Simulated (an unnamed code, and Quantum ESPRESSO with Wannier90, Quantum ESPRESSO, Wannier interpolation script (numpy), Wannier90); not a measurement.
## 1T OsCl2 monolayer: Hall conductivities by two programs

The same cell of 1T OsCl2 monolayer goes through two programs. Which numbers are robust?

Calculated with the unnamed code, and Quantum ESPRESSO with Wannier90; PBE, plane waves, spinors with spin–orbit coupling; Wannier interpolation.

## 1. Starting point

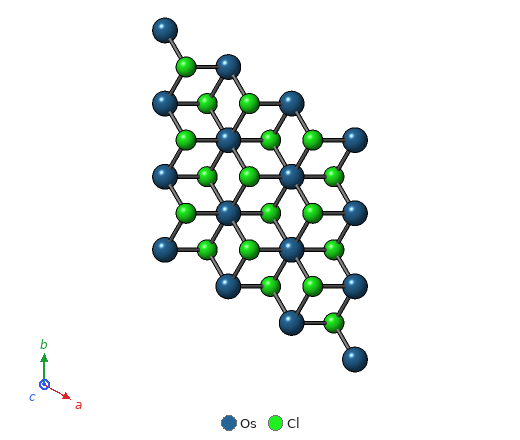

Start, viewed from above; osmium blue, chlorine green. 3×3×1 cells are drawn. Some periodic images of atoms are drawn too.

The cell holds 3 atoms: 1 Os and 2 Cl. Cell: a = 3.375 Å, b = 3.375 Å, c = 15.840 Å, α = 90.0°, β = 90.0°, γ = 120.0°. own sheet built from covalent radii, 13 A of vacuum; start for a relaxation. Vacuum lies along c.

 

## 2. Coarse relaxation

The built sheet is only a guess, so atoms and in-plane cell are relaxed first, cheaply: no spin–orbit coupling and a coarse mesh. The height of the cell is held.

input.yaml

```yaml
crystal:
  lattice:
    - [3.37512, 0.0, 0.0]
    - [-1.68756, 2.92294, 0.0]
    - [0.0, 0.0, 15.84]
  atoms:
    - { symbol: Os, position: [0.0, 0.0, 0.5], spin: 2.0 }
    - { symbol: Cl, position: [0.33333333, 0.66666667, 0.58961115] }
    - { symbol: Cl, position: [0.66666667, 0.33333333, 0.41038885] }
magnetization:
  spin_polarized: true
kpoints:
  mp_grid: { grid: [6, 6, 1] }
scf:
  occupations: { method: fermi_dirac, width: 0.05 }
  max_iter: 100
hamiltonian:
  xc: pbe
relax:
  adjacent_minimum: "off"
  f_tol: 0.05
  max_steps: 40
  cell: { fix: [c, alpha, beta] }
```

Command:

```bash
$ dft run input.yaml --threads 4 --pin off --max-ram 10240MiB --backend cpu --events-out ev --progress --plain --runs-dir out
```

Numbers of over 12 decimals in the logs are rounded to 6 here.

The program printed:

```text
Engine: dft, aarch64-unknown-linux-gnu
Pseudopotentials: kind: paw
Pseudopotential: Os, paw, valence charge 16, recommended cutoff 420 eV (normal), Os.paw
Pseudopotential: Cl, paw, valence charge 7, recommended cutoff 420 eV (normal), Cl.paw
Functional definition: PBE
  parameter kappa = 0.804
  parameter beta = 0.066725
[...]
F+E_penalty+E_count = -13542.98722087 eV   max|allowed force component| = 4.975e-3 eV/Å   (the final SCF, on the basis selected at the relaxed cell)
  cell:  # Å, volume = 182.9127 Å³
    - [3.651564, 0.0, 0]
    - [-1.825782, 3.162348, 0]
    - [0, 0, 15.84]
  atoms:
    - { symbol: Os, position: [0, 0, 0.5] }
    - { symbol: Cl, position: [0.333333, 0.666667, 0.573525] }
    - { symbol: Cl, position: [0.666667, 0.333333, 0.426475] }
[key lines of the parts left out:]
SCF converged after 11 iterations
Magnetization: 0.0000 μB (15.0000 up, 15.0000 down)
Free energy (F): -13542.987221 eV
Fermi energy:    0.918929 eV
P = ⅓ Tr σ = 0.0166 GPa (0.166 kbar)
```

Elapsed: 6.7 s, on 4 threads of Arm Neoverse V1, shared host; peak memory 0.45 GiB; 24 s of CPU time.

The steps of the relaxation:

```
step  energy less that of the first step (eV)  largest force component (eV/Å)  pressure (GPa)  volume (Å³)
   1                                   0.0000                          0.7627            1.52       156.27
   2                                  -0.4249                          0.4540            0.55       171.79
   3                                  -0.4968                          0.3926            0.11       187.07
   4                                  -0.5209                          0.0558           -0.08       182.72
   5                                  -0.5212                          0.0054           -0.02       182.91
  6*                                  -0.5244                          0.0050            0.02       182.91
```

Relaxation steps marked * repeat the geometry before them on a plane-wave basis chosen anew for their cell, so energy and pressure can jump there.

Forces are held to the 12 operations that the run works with; a distortion that breaks them can't arise in this run.

| cell as run | before | after | change |
| --- | --- | --- | --- |
| a (Å) | 3.375 | 3.652 | +8.2 % |
| b (Å) | 3.375 | 3.652 | +8.2 % |

The atoms that moved most (Å, along periodic axes as changes of fractional coordinates times the final cell, across vacuum about the mean position):

```
atom     dx     dy      dz  length
 Cl3  0.000  0.000   0.255   0.255
 Cl2  0.000  0.000  -0.255   0.255
```

The relaxed structure:

```xyz
3
Lattice="3.6516 0.0000 0.0000 -1.8258 3.1623 0.0000 0.0000 0.0000 15.8400" Properties=species:S:1:pos:R:3
Os    0.0000    0.0000    7.9200
Cl    0.0000    2.1082    9.0846
Cl    1.8258    1.0541    6.7554
```

## 3. Relaxation

A finer mesh and a tighter force limit carry the relaxation on; a new start also renews the basis for the changed cell.

input.yaml, the sections that differ from step 2:

```yaml
crystal:
  lattice:
    - [3.6515644682, 0.0, 0.0]
    - [-1.8257822341, 3.162347593, 0.0]
    - [0.0, 0.0, 15.84]
  atoms:
    - { symbol: Os, position: [0.0, 0.0, 0.5], spin: 2.0 }
    - { symbol: Cl, position: [0.3333333333, 0.6666666667, 0.5735253881] }
    - { symbol: Cl, position: [0.6666666667, 0.3333333333, 0.4264746119] }
kpoints:
  mp_grid: { grid: [8, 8, 1] }
relax:
  adjacent_minimum: "off"
  f_tol: 0.01
  max_steps: 60
  cell: { fix: [c, alpha, beta] }
# magnetization, scf, hamiltonian: as in step 2
```

The program printed:

```text
[...]
Crystal: 3 atoms, lattice volume = 182.913 Å³
Basis set: ecut = 420 eV, 3497 PW (Γ), exchange–correlation on 50×50×216 points (8 copies of the dense FFT grid, shifted against one another)
Bands: 20, of which v1, the nominal top of the filled ones, is band 15 counted from 1 (14 counted from 0)
Symmetry: 12 space group operations
[...]
P = ⅓ Tr σ = 0.0155 GPa (0.155 kbar)
--- Relaxed structure (1 steps of the walk, 1 accepted, 1 SCFs on fresh bases) ---
[...]
cell:  # Å, volume = 182.9127 Å³
    - [3.651564, 0.0, 0.0]
    - [-1.825782, 3.162348, 0.0]
    - [0.0, 0.0, 15.84]
  atoms:
    - { symbol: Os, position: [0.0, 0.0, 0.5] }
    - { symbol: Cl, position: [0.333333, 0.666667, 0.5735253881] }
    - { symbol: Cl, position: [0.666667, 0.333333, 0.4264746119] }
[key lines of the parts left out:]
SCF converged after 5 iterations
Magnetization: 0.0000 μB (15.0000 up, 15.0000 down)
Free energy (F): -13542.987364 eV
Fermi energy:    0.879542 eV
```

Run time: 3 s. Hardware: 4 threads; peak memory 0.47 GiB; 11 s of CPU time.

Little changed from the start: no atom moved by 0.005 Å and no cell edge by 0.1 %.

The relaxations use PAW potentials, the runs below norm-conserving ones.

## 4. SCF on spinors, the unnamed code

Anomalous and spin Hall currents need spin–orbit coupling here, so the states are spinors from the start. The run fixes the density and the energy scale for the windows of the Wannier step. With the coupling on, the direction of the moments lowers the symmetry and decides which components may be finite. A path through the zone is solved too, as a test for the model.

Starting order: parallel moments, majority spin along (0.00, 0.00, 1.00).

input.yaml

```yaml
crystal:
  lattice:
    - [3.6515644682, 0.0, 0.0]
    - [-1.8257822341, 3.162347593, 0.0]
    - [0.0, 0.0, 15.84]
  atoms:
    - { symbol: Os, position: [0.0, 0.0, 0.5], spin: 2.0, spin_axis: [0.0, 0.0, 1.0] }
    - { symbol: Cl, position: [0.3333333333, 0.6666666667, 0.5735253881] }
    - { symbol: Cl, position: [0.6666666667, 0.3333333333, 0.4264746119] }
kpoints:
  mp_grid: { grid: [7, 7, 1] }
  band_path:
    path:
      - [0.0, 0.0, 0.0]
      - [0.5, 0.0, 0.0]
      - [0.3333333333, 0.3333333333, 0.0]
      - [0.0, 0.0, 0.0]
    npoints: 15
scf:
  occupations: { method: fermi_dirac, width: 0.05 }
  n_extra_bands: 8
  max_iter: 120
hamiltonian:
  xc: pbe
  pseudopotentials: { kind: nc_fr }
magnetization:
  noncollinear: true
  spin_orbit: true
basis:
  ecutwfc: 810.0
output:
  write_bands: true
  eigenvalues: true
checkpoint:
  write: ck
```

The program printed:

```text
Warning: basis.ecutwfc = 810 eV is below the records' recommended 1006.821291 eV, and the density's cutoff is lower with it unless basis.ecutrho_ratio is high enough to keep the records' density cutoff: compare with a run at a higher cutoff
[...]
Crystal: 3 atoms, lattice volume = 182.913 Å³
Basis set: ecut = 810 eV, 9655 PW (Γ)
[...]
k-point 0: bands = [... 26 lower, -1.2776, -1.2776, 0.0406, 0.0406, 2.3503, 2.3503, 2.6242, 2.6242, ... 4 higher]
  k-point 1: bands = [... 26 lower, -0.9540, -0.9540, 0.2269, 0.2269, 1.8359, 1.8359, 2.3305, 2.3305, ... 4 higher]
  k-point 2: bands = [... 26 lower, -0.5137, -0.5137, 0.2383, 0.2383, 1.6867, 1.6867, 2.1972, 2.1972, ... 4 higher]
  k-point 7: bands = [... 26 lower, -0.4518, -0.4518, 0.1205, 0.1205, 1.9361, 1.9361, 2.2324, 2.2324, ... 4 higher]
[key lines of the parts left out:]
SCF converged after 16 iterations
Magnetization: |M| = 0.0000 μB,  M = (-0.0000, +0.0000, +0.0000) μB
Free energy (F): -3650.425223 eV
Fermi energy:    0.979227 eV
```

Wall time 59 s (4 threads); peak memory 1.6 GiB.

This step gave:

```
Fermi energy                      : 0.9792 eV
gap, the smaller of mesh and path : 1.32 eV
magnetization                     : 0 μB
```

The moments are lost.

The cutoff lies under the one recommended for these potentials, to save time; total energies need not be converged at it.

## 5. Topological invariants

The run restarts from the converged density, follows the filled states over planes of the zone, and reads parities where the symmetry of the state allows it.

input.yaml, the sections that differ from step 4:

```yaml
kpoints:
  mp_grid: { grid: [7, 7, 1] }
checkpoint:
  read: ck
output:
  topological_invariants: true
# crystal, scf, hamiltonian, magnetization, basis: as in step 4
```

The program printed:

```text
[...]
Crystal: 3 atoms, lattice volume = 182.913 Å³
Basis set: ecut = 810 eV, 9655 PW (Γ)
Bands: 38, of which v1, the nominal top of the filled ones, is band 30 counted from 1 (29 counted from 0)
Symmetry: 6 space group operations + 6 with time reversal
[...]
k-points: 8 of 49 (time reversal used)
[...]
the run has no time-reversal symmetry; each plane has a Chern number C
  bands 30 and 31 are separated throughout the plane, as estimated from the states at the SCF's k-points
  smallest direct gap kept (no minimum is searched for): 1.3247 eV, known to 1.3e-3 eV, at k = (0.2395, 0.7605, 0.0000) in reciprocal vectors
  plane       C
  k3 = 0      0
[key lines of the parts left out:]
Converged-ψ floor refinement (derivative, response, wavefunction or occupation consumer): ⟨swp⟩=9.5  Hψ=1459  notcnv=0
SCF converged after 3 iterations
Magnetization: |M| = 0.0000 μB,  M = (-0.0000, +0.0000, +0.0000) μB
Free energy (F): -3650.425223 eV
Fermi energy:    0.979185 eV
```

Wall time 34 s (4 threads); peak memory 1.5 GiB; 2.1 min of CPU time.

Planes of the zone:

```csv
normal,place,result
b3,centre,Chern number 0
```

All planes carry Chern number 0, so the filled bands give no quantised Hall current.

## 6. Overlaps and projections

Hall sums need up to millions of k-points, far too many to solve directly. Wannier functions carry the Hamiltonian from a coarse mesh to any point. States in the frozen window are kept exactly on the mesh, and the wide outer window gives the s and p orbitals states to project on.

Trial orbitals: Os 6s, Os 5d, Cl 3s and Cl 3p (28 spinor functions). The windows are counted from 0.95 eV, midway between the highest filled and the lowest empty state of the run before: outer to 10.0 eV above it, frozen to 2.0 eV.

input.yaml: that of step 5 with these lines changed.

```diff
@@ -25,3 +25,12 @@
   read: ck
+  post_process_only: true
 output:
-  topological_invariants: true
+  wannier:
+    kmesh: [4, 4, 1]
+    projections:
+      - { species: Os, l: s, shell: 6 }
+      - { species: Os, l: d, shell: 5 }
+      - { species: Cl, l: s, shell: 3 }
+      - { species: Cl, l: p, shell: 3 }
+    seedname: w
+    disentanglement: { window: [-18.1, 10.95], frozen_window: [-18.1, 2.99] }
```

The program printed:

```text
[...]
Crystal: 3 atoms, lattice volume = 182.913 Å³
Basis set: ecut = 810 eV, 9655 PW (Γ)
Bands: 38, of which v1, the nominal top of the filled ones, is band 30 counted from 1 (29 counted from 0)
Symmetry: 6 space group operations + 6 with time reversal
[...]
k-points: 8 of 49 (time reversal used)
Projection manifold: j_resolved (fully-relativistic pseudo-atomic orbitals)
[...]
--- Band table (eV; the first three rows and the last of 8) ---
  k-point 0: bands = [... 26 lower, -1.2776, -1.2776, 0.0406, 0.0406, 2.3503, 2.3503, 2.6242, 2.6242, ... 4 higher]
  k-point 1: bands = [... 26 lower, -0.9540, -0.9540, 0.2269, 0.2269, 1.8359, 1.8359, 2.3305, 2.3305, ... 4 higher]
  k-point 2: bands = [... 26 lower, -0.5137, -0.5137, 0.2383, 0.2383, 1.6867, 1.6867, 2.1972, 2.1972, ... 4 higher]
  k-point 7: bands = [... 26 lower, -0.4518, -0.4518, 0.1205, 0.1205, 1.9361, 1.9361, 2.2324, 2.2324, ... 4 higher]
[key lines of the parts left out:]
Magnetization: |M| = 0.0000 μB,  M = (+0.0000, +0.0000, +0.0000) μB
Free energy (F): -3650.425223 eV
Fermi energy:    0.979227 eV
```

Run time: 39 s. Hardware: 4 threads; peak memory 1.3 GiB.

The run warns that some states missed the solver's threshold; the test on the path below shows whether that reached the model.

The run wrote the overlaps, projections and energies for the next step.

## 7. Sums over the zone

The spin Berry curvature peaks sharply where spin–orbit coupling splits states near the Fermi energy, so the sum is repeated on finer meshes, and a temperature smooths the occupation step.

A script picks the subspace from the projections, lowers the spread by a short descent, and takes spin and orbital operators from the orthonormalised projections. Pairs of states closer than 0.02 eV are damped in the spin and orbital sums (the key broadening serves the optics alone). Meshes are rounded to multiples of the Wannier mesh, and the results are averaged over the point group, which imposes its zeros and equalities. The tops of the windows are set anew from the energies on the Wannier mesh. The cell holds 15.8 Å along the normal, vacuum included. Logs give S/cm of that cell; tables and results give the sheet's conductance, and components with a current or field along the normal have no meaning. The axis is that of the majority spin, which the programs print as a positive magnetization.

berry.in

```
seed = w
model = projections
fermi_energy = 0.95324
temperature = 100
threads = 4
meshes = 52 52 1  112 112 1  164 164 1
reduce_mesh = true
outer_window = -18.1 10.69
frozen_window = -18.1 3.24
subspace_iterations = 15
spread_steps = 150
start = atomic
broadening = 0.05
bands_file = bands.tsv
path = 0 0 0  0.5 -0 0  0.33333333 0.33333333 0  0 0 0
check_window = 2.16
```

Command:

```bash
$ python berry.py berry.in
```

The program printed:

```text
Wannier interpolation of Berry-phase quantities

 bands 60, functions 28, k-points 16 (4 4 1), neighbours 8
 states in the outer window: 44 to 50; frozen: 26 to 26
 subspace: Omega_I = 30.0056 A^2 after 15 iterations; least singular value of the projections 4.47e-01; spread descent 150 steps; share on the trial orbitals 0.9888
 total spread 34.7115 A^2
   n      centre (A)                     spread (A^2)
   1   -0.0001    0.0000    7.9200     2.5851
   2   -0.0002    0.0000    7.9200     2.5853
   3   -0.0002    0.0000    7.9200     1.4313
   4   -0.0004    0.0000    7.9200     1.4313
   5    0.0002    0.0000    7.9200     1.3073
   6    0.0003    0.0000    7.9200     1.3074
[...]
sums are averaged over 24 operations of the point group (12 with time reversal)

 bands on the path within 2.16 eV of the Fermi level: miss against the run's own, r.m.s. 17.4 meV, largest 95 meV (860 levels)
 model ready after 2 s

 anomalous Hall conductivity at the Fermi level (S/cm)
   mesh            T = 0: yz          zx          xy    |  T: yz          zx          xy       seconds   points summed
   52   52    1          0.0         0.0         0.0  |         0.0         0.0         0.0       1.2      2704
  112  112    1          0.0         0.0         0.0  |         0.0         0.0         0.0       0.6      1280
  164  164    1          0.0         0.0         0.0  |         0.0         0.0         0.0       1.1      2576
 mesh 52 52 1: spin Hall z:xy x:yz y:zx     -11.4     -11.3     -11.6; orbital     -26.7     -35.5     -30.5; Nernst   0.000   0.000   0.000
 mesh 112 112 1: spin Hall z:xy x:yz y:zx     -11.4     -11.3     -11.6; orbital     -26.6     -35.5     -30.5; Nernst   0.000   0.000   0.000
 mesh 164 164 1: spin Hall z:xy x:yz y:zx     -11.4     -11.3     -11.6; orbital     -26.6     -35.5     -30.5; Nernst   0.000   0.000   0.000
 largest part removed by the averaging on the shifted mesh 52 52 1 (noise of model and mesh): ahc 0, shc 0, ohc 4

 at the Fermi level, T = 100 K: states below 22.000, density of states 0.000 /eV a cell
[...]
plasma energies xx yy zz (eV):    0.000    0.000    0.000
[...]
spin Hall conductivity ((hbar/e) S/cm); rows current, columns field
   x         0.5        0.0        0.0
             0.0       -0.5      -11.3
             0.0       11.6        0.0
   y         0.0       -0.5       11.3
            -0.5        0.0        0.0
           -11.6        0.0        0.0
   z         0.0      -11.4        0.0
            11.4        0.0        0.0
             0.0        0.0        0.0
 orbital (atom-centred) Hall conductivity ((hbar/e) S/cm); rows current, columns field
   x        33.2        0.0        0.0
             0.0      -33.2      -35.5
             0.0       30.5        0.0
   y         0.0      -33.2       35.5
           -33.2        0.0        0.0
           -30.5        0.0        0.0
   z         0.0      -26.6        0.0
            26.6        0.0        0.0
             0.0        0.0        0.0
[...]
done after 5 s
```

Run time: 5.7 s. Hardware: 4 threads; peak memory 0.1 GiB.

The model follows the run's bands within 2.16 eV of the Fermi energy to 17 meV r.m.s. and 95 meV at worst, inside the 50 and 400 meV that were set as limits.

On the meshes from coarse to fine the spin Hall component z:xy at 100 K reads -0.047, -0.047 and -0.047 (hbar/e) e²/h. The value is small.

T = 100 K, mesh [164, 164, 1]. Spin Hall conductivity, z:xy against shift of the Fermi energy, zero at the neutral filling:

| shift of the Fermi energy (eV) | spin Hall conductivity, z:xy ((hbar/e) e²/h) |
| --- | --- |
| -1.50 | -0.283 |
| -1.25 | -0.684 |
| -1.00 | -0.642 |
| -0.75 | -0.183 |
| -0.50 | -0.047 |
| -0.25 | -0.047 |
| 0.00 | -0.047 |
| 0.25 | -0.047 |
| 0.50 | -0.047 |
| 0.75 | -0.061 |
| 1.00 | 0.57 |
| 1.25 | -0.024 |
| 1.50 | -0.062 |

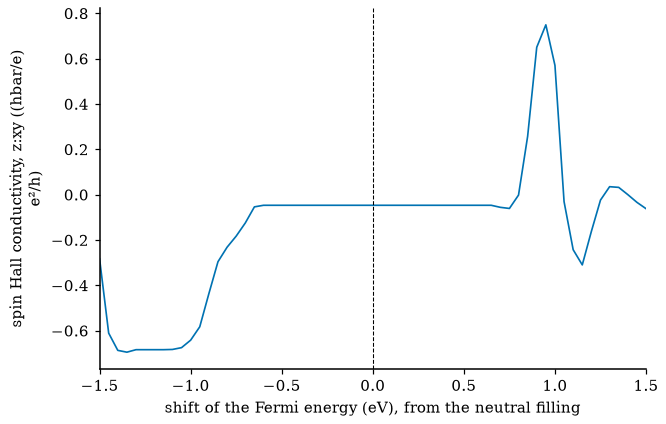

Spin Hall conductivity, z:xy, plotted against shift of the Fermi energy.

## 8. SCF on spinors, Quantum ESPRESSO

The second program starts from the same cell and the same pattern of moments (typed as fractions of the valence charge, somewhat larger).

Starting order: parallel moments, majority spin along (0.00, 0.00, 1.00).

scf.in

```
&control
  calculation = 'scf', prefix = 'w', outdir = './tmp', pseudo_dir = './pseudo'
/
&system
  ibrav = 0, nat = 3, ntyp = 2
  ecutwfc = 63
  occupations = 'smearing', smearing = 'fd', degauss = 0.003675
  nbnd = 39
  noncolin = .true., lspinorb = .true.
  starting_magnetization(1) = 0.188, angle1(1) = 0.0000, angle2(1) = 0.0000
/
&electrons
  conv_thr = 1e-09, mixing_beta = 0.2, mixing_mode = 'local-TF', electron_maxstep = 100
/
CELL_PARAMETERS angstrom
 3.65156447 0.00000000 0.00000000
 -1.82578223 3.16234759 0.00000000
 0.00000000 0.00000000 15.84000000
ATOMIC_SPECIES
 Os 1.0 Os.upf
 Cl 1.0 Cl.upf
ATOMIC_POSITIONS crystal
 Os 0.00000000 0.00000000 0.50000000
 Cl 0.33333333 0.66666667 0.57352539
 Cl 0.66666667 0.33333333 0.42647461
K_POINTS automatic
 7 7 1 0 0 0
```

Command:

```bash
$ OMP_NUM_THREADS=1 mpirun -n 4 pw.x -nk 4 -in scf.in > scf.out
```

The program printed:

```text
[excerpt: banner, timings and solver notes left out]
Program PWSCF v.7.5 starts
     bravais-lattice index     =            0
     lattice parameter (alat)  =       6.9005  a.u.
     unit-cell volume          =    1234.3558 (a.u.)^3
     number of atoms/cell      =            3
     number of atomic types    =            2
     number of electrons       =        30.00
     number of Kohn-Sham states=           39
[...]
Called by *egterg:
     Called by h_psi:
     General routines
     Parallel routines
=------------------------------------------------------------------------------=
   JOB DONE.
=------------------------------------------------------------------------------=
=------------------------------------------------------------------------------=
   JOB DONE.
=------------------------------------------------------------------------------=
[key lines of the parts left out:]
total magnetization       =    -0.00     0.00    -0.00 Bohr mag/cell
!    total energy              =    -268.30269115 Ry
the Fermi energy is     0.9792 ev
convergence has been achieved in  30 iterations
```

Read from the output:

- Fermi energy: 0.9792 eV
- magnetization: 0, 0, 0 μB
- absolute magnetization: 0 μB

The moments are lost.

[end of part 1 of 2]

[Logs and program files are shortened in this print: banners, set-up blocks, solver, clock and traceback lines can be left out without a mark of their own.]

[Logs are printed without paths, hosts, clocks, repeated set-up lines and the standing remarks that a program may print on its own settings, such as how far it seeks lower states.]

[Hosts, paths, dates, database ids (printed as entryN), source tags and the programs' standing remarks are cut or masked in the printed files.]

[Where a cell is said to come from a database of computed structures, the database is the Materials Project.]

[Lattice constants of own cells that a recipe calls measured were typed without a cited source.]
